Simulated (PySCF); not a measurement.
C$_{2}$H$_{4}$N$_{2}$, SMILES `C=NC=N`.

Level of theory: ωB97X/def2-TZVP (PySCF), at a geometry from GFN2-xTB. No frequency check shows the geometry to be a minimum. Without diffuse functions Rydberg states are missing, so the states' numbers hold for this basis only.

Cartesian coordinates (Å):

```
C1      -1.6796    0.0558    0.0000
N2      -0.5323   -0.4586    0.0000
C3       0.5897    0.3715    0.0000
N4       1.7713   -0.0414    0.0000
H5      -1.8671    1.1363    0.0000
H6      -2.5408   -0.5967    0.0000
H7       0.4229    1.4539    0.0000
H8       1.8507   -1.0573    0.0000
```

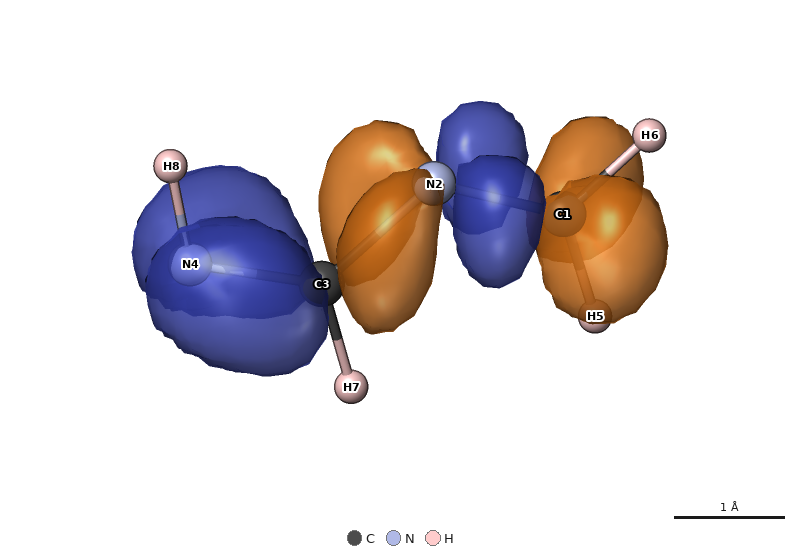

Unrelaxed difference density of S₃ less the ground state (full linear response singlet states), ±0.03 e/Å³; orange: gain, blue: loss.

### How does the charge move on excitation?

0.42 e is displaced in all, of which about 0.2 e passes between atoms: N4 (0.18 e) loses electrons and C1 (0.14 e) gains them. The state: 6.98 eV (178 nm), f = 0.512 (bright), π → π*; the leading pair carries 96 %; hole on N4 (36 %), C1 (20 %) and N2 (19 %), electron on C1 (35 %), N2 (20 %) and N4 (17 %); their centroids lie 0.9 Å apart.

Run time: 16 min on 1 thread of Arm Neoverse V2, on a shared host, peak memory 0.86 GiB.
